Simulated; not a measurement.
# Run report: HfS2, geometry relaxation (part 1 of 2)

- system: HfS2 (slab, 6 atoms in the cell)
- method: DFT PBE+D3(BJ), scalar-relativistic, plane waves, PAW, PAW set soft_1, no spin polarisation

The input holds or restrains some coordinates. Forces given for the steps count only the free coordinates.

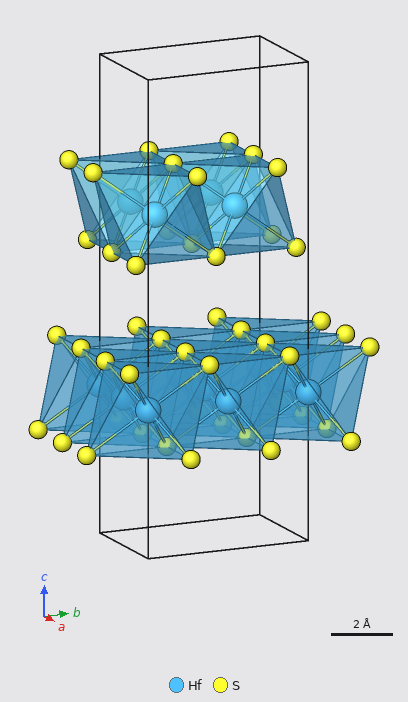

*The input geometry (polyhedral view of the 2 × 2 repeat of the cell, with the vacuum cut short, seen slightly off an axis; polyhedra are completed across the faces of the cell). An atom can appear more than once, as a periodic image.*

Input
```yaml
crystal:
  lattice:
    - [3.6184392394, 0.0, 0.0]
    - [-1.8092196197, 3.1336603034, 0.0]
    - [0.0, 0.0, 23.3221820662]
  atoms:
    - { symbol: Hf, position: [0.0, 0.0, 0.2553480107] }
    - { symbol: S, position: [0.3333333333, 0.6666666667, 0.317570999] }
    - { symbol: S, position: [0.6666666667, 0.3333333333, 0.1929493556] }
    - { symbol: Hf, position: [1.1666666667, 1.3333333333, 0.5156661454] }
    - { symbol: S, position: [0.8333333333, 0.6666666667, 0.5780627941] }
    - { symbol: S, position: [0.5, 1.0, 0.4534437349] }
basis:
  ecutwfc: 420
kpoints:
  mp_grid: { grid: [9, 9, 1] }
hamiltonian:
  xc: pbe
  pseudopotentials: { kind: paw, paw: { folder: soft_1 } }
  dispersion: d3bj
scf:
  occupations: { method: gaussian, width: 0.05 }
output:
  forces: true
  eigenvalues: true
relax:
  adjacent_minimum: "off"
  f_tol: 0.003
  max_steps: 20
  constraints: [{ site: 2 }, { sites: [0, 1, 3, 4, 5], fix: xy }]
efield:
  axis: 3
  dipole_correction: true
  ramp_width: 0.04
```

Hardware: 1 thread of Arm Neoverse V2, 24 GiB of memory available, shared host.

Run as:
```bash
dft run input.yaml --threads 1 --pin off --max-ram 3072MiB --backend cpu --events-out ev --progress --plain --runs-dir out
```

Log
```
Engine: dft, aarch64-unknown-linux-gnu
Pseudopotentials: kind: paw
Pseudopotential: Hf, paw, valence charge 26, recommended cutoff 420 eV (normal), [file]
Pseudopotential: S, paw, valence charge 6, recommended cutoff 420 eV (normal), [file]
Functional definition: PBE
  parameter kappa = 0.804
  parameter beta = 0.06672455060314922
  exchange = pbe_x(kappa = kappa, mu = beta*pi^2/3)
  correlation = pbe_c(beta = beta)
Crystal: 6 atoms, lattice volume = 264.449 Å³
Basis set: ecut = 420 eV, 5093 PW (Γ), exchange–correlation on 50×50×320 points (8 copies of the dense FFT grid, shifted against one another)
Bands: 46, of which v1, the nominal top of the filled ones, is band 38 counted from 1 (37 counted from 0)
Symmetry: 2 space group operations
Space group: Cm (ITA 8), of the structure as read, at distance tolerance 6.4e-5 Å
k-points: 25 of 81 (time reversal used)
Non-local potential: Hf, projectors of the file, l = 0: 3, l = 1: 2, l = 2: 2, l = 3: 3
Non-local potential: S, projectors of the file, l = 0: 2, l = 1: 2, l = 2: 1
PAW form: soft (Blöchl's): semilocal exchange-correlation on the pseudo side does not see the compensation charge
PAW one-centre angular grid: Hf, 590 points (default); XC on 64 Gauss nodes
PAW one-centre angular grid: S, 110 points (default); XC on 64 Gauss nodes
Initial density: superposition of atomic densities (neutral atoms: chi_scale 0, normalization atom)
Initial wavefunctions: pseudopotential atomic-orbital guess
Functional: x = pbe(κ = 0.804, μ = 0.2195149727645171), c = pbe(β = 0.06672455060314922)
SCF iter   1: F=—  HF=-35065.428423 eV  |F-HF|=—  |Δ(HF+E_count)|=         —  Δρ=3.78e-2  dr2=6.07e0  ethr=3.10e-3  p=0.000 e·Å  D=3.30e-6 V/Å  ΔV_dip=-0.00 eV  dr2_dipole=4.21e-7  V_vac-E_F(+/−)=6.78/6.78 eV  ⟨swp⟩=9.2  Hψ=5480  notcnv=0  defer=6
efield: sawtooth ramp at fractional position 0.8655 (placed from the atoms, in the widest stretch of the axis that holds none; the zero of the levels goes with the place), width 0.0400; the density the first Hamiltonian is built on has a dipole p = 0.000 e·Å; the dipole correction subtracts the counter field D = 3.30e-6 V/Å, which shifts the + side's vacuum level by -0.00 eV against the − side's; the planar-averaged density in the ramp window peaks in size at 5.8e-6 e/Å³
preconditioner: auto → Resta (q_TF=auto, 2.216 Å⁻¹)  ε∞=3.3  [insulator: Δε(μ)=2.074 eV  Ē_g=11.546 eV  σ=0.050 eV  W_gap=1.00  n_scr=58 (ndim 8)  ℏωp=17.7 eV  f_vac=0.483  D(μ)=0.00/eV (n_scr^D=0)  ε∞_Penn≈3.3  vacuum switching on, ρ_ref=9.7e-3 e/Å³]
SCF iter   2: F=—  HF=-35063.785520 eV  |F-HF|=—  |Δ(HF+E_count)|=    1.64e0  Δρ=1.52e-2  dr2=6.64e-1  ethr=3.10e-3  p=0.000 e·Å  D=7.70e-5 V/Å  ΔV_dip=-0.00 eV  dr2_dipole=1.93e-6  V_vac-E_F(+/−)=6.46/6.47 eV  ⟨swp⟩=3.7  Hψ=2508  notcnv=0  defer=60
SCF iter   3: F=—  HF=-35063.673222 eV  |F-HF|=—  |Δ(HF+E_count)|=   1.12e-1  Δρ=6.78e-3  dr2=1.05e-1  ethr=8.74e-4  p=0.001 e·Å  D=4.10e-4 V/Å  ΔV_dip=-0.01 eV  dr2_dipole=7.46e-8  V_vac-E_F(+/−)=6.02/6.03 eV  ⟨swp⟩=2.1  Hψ=1940  notcnv=0  defer=60
SCF iter   4: F=—  HF=-35063.663344 eV  |F-HF|=—  |Δ(HF+E_count)|=   9.88e-3  Δρ=3.30e-3  dr2=1.89e-2  ethr=1.39e-4  p=0.001 e·Å  D=3.92e-4 V/Å  ΔV_dip=-0.01 eV  dr2_dipole=4.27e-7  V_vac-E_F(+/−)=5.92/5.93 eV  ⟨swp⟩=3.0  Hψ=2244  notcnv=0  defer=60
SCF iter   5: F=—  HF=-35063.665729 eV  |F-HF|=—  |Δ(HF+E_count)|=   2.39e-3  Δρ=6.91e-4  dr2=1.35e-3  ethr=2.49e-5  p=0.001 e·Å  D=5.75e-4 V/Å  ΔV_dip=-0.01 eV  dr2_dipole=3.20e-7  V_vac-E_F(+/−)=5.82/5.84 eV  ⟨swp⟩=2.0  Hψ=1734  notcnv=0  defer=60
SCF iter   6: F=—  HF=-35063.665893 eV  |F-HF|=—  |Δ(HF+E_count)|=   1.64e-4  Δρ=2.07e-4  dr2=1.77e-4  ethr=1.78e-6  p=0.001 e·Å  D=4.58e-4 V/Å  ΔV_dip=-0.01 eV  dr2_dipole=2.92e-7  V_vac-E_F(+/−)=5.79/5.80 eV  ⟨swp⟩=2.3  Hψ=2044  notcnv=0  defer=60
SCF iter   7: F=—  HF=-35063.666019 eV  |F-HF|=—  |Δ(HF+E_count)|=   1.26e-4  Δρ=1.09e-4  dr2=1.29e-4  ethr=2.33e-7  p=0.001 e·Å  D=5.98e-4 V/Å  ΔV_dip=-0.01 eV  dr2_dipole=4.60e-7  V_vac-E_F(+/−)=5.78/5.79 eV  ⟨swp⟩=2.3  Hψ=1911  notcnv=0  defer=60
SCF iter   8: F=—  HF=-35063.666028 eV  |F-HF|=—  |Δ(HF+E_count)|=   9.53e-6  Δρ=4.02e-5  dr2=1.69e-5  ethr=1.70e-7  p=0.001 e·Å  D=4.88e-4 V/Å  ΔV_dip=-0.01 eV  dr2_dipole=7.94e-8  V_vac-E_F(+/−)=5.78/5.79 eV  ⟨swp⟩=2.0  Hψ=1360  notcnv=0  defer=60
SCF iter   9: F=—  HF=-35063.666031 eV  |F-HF|=—  |Δ(HF+E_count)|=   2.93e-6  Δρ=9.10e-6  dr2=5.67e-7  ethr=2.22e-8  p=0.001 e·Å  D=5.32e-4 V/Å  ΔV_dip=-0.01 eV  dr2_dipole=8.27e-9  V_vac-E_F(+/−)=5.78/5.79 eV  ⟨swp⟩=2.5  Hψ=1877  notcnv=0  defer=60
SCF iter  10: F=—  HF=-35063.666031 eV  |F-HF|=—  |Δ(HF+E_count)|=   2.83e-7  Δρ=4.38e-6  dr2=2.39e-7  ethr=2.96e-10  p=0.001 e·Å  D=4.82e-4 V/Å  ΔV_dip=-0.01 eV  dr2_dipole=1.21e-7  V_vac-E_F(+/−)=5.78/5.79 eV  ⟨swp⟩=16.4  Hψ=6473  notcnv=0
SCF iter  11: F=-35063.666031 eV  HF=-35063.666031 eV  |F-HF|=9.02e-10  |Δ(HF+E_count)|=   3.27e-8  Δρ=1.90e-6  dr2=1.06e-8  ethr=2.96e-10  p=0.001 e·Å  D=5.27e-4 V/Å  ΔV_dip=-0.01 eV  dr2_dipole=2.01e-9  V_vac-E_F(+/−)=5.78/5.79 eV  ⟨swp⟩=5.0  Hψ=4026  notcnv=0
SCF 1 converged in 11 iterations: F = -35063.666031 eV  dr2 = 1.06e-8
  greatest PAW one-centre occupation: 0.999 electrons in one spin orbital (limit 2), on the Hf atom at site 3 (counted from 0), in its partial waves of l = 0
relax step   1: F+E_penalty+E_count = -35063.66603145 eV  Δ(F+E_penalty+E_count) = +0.000e0 eV  max|allowed force component| = 2.373e-2 eV/Å  Δτ_max = 0.0000 Å  (11 SCF iters, dr2 threshold 2.25e-7 eV, accepted)
Initial density: handed on by an earlier stage of this run
Initial wavefunctions: those handed on with the density
iter 1 solved again at ethr=3.35e-5 eV; its pass at ethr=3.10e-3 eV (dr2=2.54e-2 eV) is discarded
SCF iter   1: F=—  HF=-35063.668878 eV  |F-HF|=—  |Δ(HF+E_count)|=         —  Δρ=3.27e-3  dr2=2.61e-2  ethr=3.35e-5  p=0.001 e·Å  D=5.25e-4 V/Å  ΔV_dip=-0.01 eV  dr2_dipole=1.19e-3  V_vac-E_F(+/−)=5.77/5.79 eV  ⟨swp⟩=2.0  Hψ=3897  notcnv=0  defer=60
efield: sawtooth ramp at fractional position 0.8655 (handed on by an earlier solve), width 0.0400; the density the first Hamiltonian is built on has a dipole p = 0.001 e·Å; the dipole correction subtracts the counter field D = 5.25e-4 V/Å, which shifts the + side's vacuum level by -0.01 eV against the − side's; the planar-averaged density in the ramp window peaks in size at 1.5e-6 e/Å³
preconditioner: auto → Resta (q_TF=auto, 2.216 Å⁻¹)  ε∞=3.3  [insulator: Δε(μ)=1.142 eV  Ē_g=11.724 eV  σ=0.050 eV  W_gap=1.00  n_scr=58 (ndim 8)  ℏωp=17.7 eV  f_vac=0.499  D(μ)=0.00/eV (n_scr^D=0)  ε∞_Penn≈3.3  vacuum switching on, ρ_ref=1.0e-2 e/Å³]
SCF iter   2: F=—  HF=-35063.666547 eV  |F-HF|=—  |Δ(HF+E_count)|=   2.33e-3  Δρ=1.60e-3  dr2=7.63e-3  ethr=3.35e-5  p=-0.008 e·Å  D=-5.62e-3 V/Å  ΔV_dip=0.13 eV  dr2_dipole=9.62e-4  V_vac-E_F(+/−)=5.87/5.74 eV  ⟨swp⟩=2.0  Hψ=1445  notcnv=0  defer=60
SCF iter   3: F=—  HF=-35063.666193 eV  |F-HF|=—  |Δ(HF+E_count)|=   3.54e-4  Δρ=1.00e-3  dr2=3.27e-3  ethr=1.00e-5  p=0.002 e·Å  D=1.22e-3 V/Å  ΔV_dip=-0.03 eV  dr2_dipole=3.59e-4  V_vac-E_F(+/−)=5.76/5.79 eV  ⟨swp⟩=2.0  Hψ=2073  notcnv=0  defer=60
SCF iter   4: F=—  HF=-35063.666053 eV  |F-HF|=—  |Δ(HF+E_count)|=   1.41e-4  Δρ=1.45e-4  dr2=3.74e-5  ethr=4.30e-6  p=-0.000 e·Å  D=-1.73e-4 V/Å  ΔV_dip=0.00 eV  dr2_dipole=5.65e-6  V_vac-E_F(+/−)=5.78/5.77 eV  ⟨swp⟩=2.0  Hψ=1345  notcnv=0  defer=60
SCF iter   5: F=—  HF=-35063.666165 eV  |F-HF|=—  |Δ(HF+E_count)|=   1.13e-4  Δρ=6.46e-5  dr2=3.83e-5  ethr=4.92e-8  p=0.001 e·Å  D=5.50e-4 V/Å  ΔV_dip=-0.01 eV  dr2_dipole=7.49e-6  V_vac-E_F(+/−)=5.77/5.78 eV  ⟨swp⟩=3.0  Hψ=2255  notcnv=0  defer=60
SCF iter   6: F=—  HF=-35063.666159 eV  |F-HF|=—  |Δ(HF+E_count)|=   6.50e-6  Δρ=2.52e-5  dr2=1.82e-6  ethr=4.92e-8  p=0.000 e·Å  D=2.10e-4 V/Å  ΔV_dip=-0.00 eV  dr2_dipole=1.79e-7  V_vac-E_F(+/−)=5.77/5.78 eV  ⟨swp⟩=2.0  Hψ=1324  notcnv=0  defer=60
SCF iter   7: F=—  HF=-35063.666195 eV  |F-HF|=—  |Δ(HF+E_count)|=   3.60e-5  Δρ=7.70e-6  dr2=3.86e-7  ethr=2.39e-9  p=0.000 e·Å  D=2.93e-4 V/Å  ΔV_dip=-0.01 eV  dr2_dipole=4.95e-9  V_vac-E_F(+/−)=5.77/5.78 eV  ⟨swp⟩=2.0  Hψ=1620  notcnv=0  defer=60
SCF iter   8: F=-35063.666195 eV  HF=-35063.666195 eV  |F-HF|=6.01e-9  |Δ(HF+E_count)|=   3.56e-8  Δρ=3.08e-6  dr2=1.75e-8  ethr=4.63e-11  p=0.000 e·Å  D=2.87e-4 V/Å  ΔV_dip=-0.01 eV  dr2_dipole=2.00e-10  V_vac-E_F(+/−)=5.77/5.78 eV  ⟨swp⟩=14.6  Hψ=7068  notcnv=0
SCF 2 converged in 8 iterations: F = -35063.666195 eV  dr2 = 1.75e-8
relax step   2: F+E_penalty+E_count = -35063.66619461 eV  Δ(F+E_penalty+E_count) = -1.632e-4 eV  max|allowed force component| = 5.660e-2 eV/Å  Δτ_max = 0.0772 Å  (8 SCF iters, dr2 threshold 3.52e-8 eV, accepted)
SCF iter   1: F=—  HF=-35063.666887 eV  |F-HF|=—  |Δ(HF+E_count)|=         —  Δρ=1.10e-3  dr2=3.04e-3  ethr=3.92e-5  p=0.000 e·Å  D=2.89e-4 V/Å  ΔV_dip=-0.01 eV  dr2_dipole=1.20e-4  V_vac-E_F(+/−)=5.77/5.78 eV  ⟨swp⟩=3.0  Hψ=2524  notcnv=0  defer=60
efield: sawtooth ramp at fractional position 0.8655 (handed on by an earlier solve), width 0.0400; the density the first Hamiltonian is built on has a dipole p = 0.000 e·Å; the dipole correction subtracts the counter field D = 2.89e-4 V/Å, which shifts the + side's vacuum level by -0.01 eV against the − side's; the planar-averaged density in the ramp window peaks in size at 3.2e-6 e/Å³
preconditioner: auto → Resta (q_TF=auto, 2.216 Å⁻¹)  ε∞=3.3  [insulator: Δε(μ)=1.131 eV  Ē_g=11.716 eV  σ=0.050 eV  W_gap=1.00  n_scr=58 (ndim 8)  ℏωp=17.7 eV  f_vac=0.498  D(μ)=0.00/eV (n_scr^D=0)  ε∞_Penn≈3.3  vacuum switching on, ρ_ref=1.0e-2 e/Å³]
SCF iter   2: F=—  HF=-35063.666569 eV  |F-HF|=—  |Δ(HF+E_count)|=   3.18e-4  Δρ=5.39e-4  dr2=8.65e-4  ethr=4.00e-6  p=0.003 e·Å  D=2.26e-3 V/Å  ΔV_dip=-0.05 eV  dr2_dipole=8.97e-5  V_vac-E_F(+/−)=5.74/5.79 eV  ⟨swp⟩=2.0  Hψ=1638  notcnv=0  defer=60
SCF iter   3: F=—  HF=-35063.666529 eV  |F-HF|=—  |Δ(HF+E_count)|=   4.03e-5  Δρ=3.38e-4  dr2=3.70e-4  ethr=1.14e-6  p=0.000 e·Å  D=1.71e-4 V/Å  ΔV_dip=-0.00 eV  dr2_dipole=3.44e-5  V_vac-E_F(+/−)=5.78/5.78 eV  ⟨swp⟩=2.0  Hψ=1892  notcnv=0  defer=60
SCF iter   4: F=—  HF=-35063.666517 eV  |F-HF|=—  |Δ(HF+E_count)|=   1.26e-5  Δρ=5.03e-5  dr2=6.05e-6  ethr=4.86e-7  p=0.001 e·Å  D=6.29e-4 V/Å  ΔV_dip=-0.01 eV  dr2_dipole=1.19e-6  V_vac-E_F(+/−)=5.77/5.78 eV  ⟨swp⟩=2.0  Hψ=1387  notcnv=0  defer=60
SCF iter   5: F=—  HF=-35063.666634 eV  |F-HF|=—  |Δ(HF+E_count)|=   1.17e-4  Δρ=2.31e-5  dr2=3.23e-6  ethr=7.96e-9  p=0.001 e·Å  D=3.71e-4 V/Å  ΔV_dip=-0.01 eV  dr2_dipole=7.77e-7  V_vac-E_F(+/−)=5.77/5.78 eV  ⟨swp⟩=2.9  Hψ=2089  notcnv=0  defer=60
SCF iter   6: F=—  HF=-35063.666633 eV  |F-HF|=—  |Δ(HF+E_count)|=   2.27e-7  Δρ=9.77e-6  dr2=2.83e-7  ethr=4.25e-9  p=0.001 e·Å  D=4.72e-4 V/Å  ΔV_dip=-0.01 eV  dr2_dipole=6.36e-9  V_vac-E_F(+/−)=5.77/5.78 eV  ⟨swp⟩=2.0  Hψ=1353  notcnv=0  defer=60
SCF iter   7: F=-35063.666633 eV  HF=-35063.666633 eV  |F-HF|=2.06e-9  |Δ(HF+E_count)|=   3.38e-8  Δρ=3.31e-6  dr2=2.72e-8  ethr=2.63e-10  p=0.001 e·Å  D=4.52e-4 V/Å  ΔV_dip=-0.01 eV  dr2_dipole=1.75e-9  V_vac-E_F(+/−)=5.77/5.78 eV  ⟨swp⟩=13.2  Hψ=5766  notcnv=0
SCF 3 converged in 7 iterations: F = -35063.666633 eV  dr2 = 2.72e-8
relax step   3: F+E_penalty+E_count = -35063.66663337 eV  Δ(F+E_penalty+E_count) = -4.388e-4 eV  max|allowed force component| = 5.924e-3 eV/Å  Δτ_max = 0.0268 Å  (7 SCF iters, dr2 threshold 2.00e-7 eV, accepted)
```

Cost: the PBE+D3(BJ) relaxation behind this (6 atoms in its input) took 1.8 min of wall time on one thread of Arm Neoverse V2. The machine was shared, and the program was a development build.
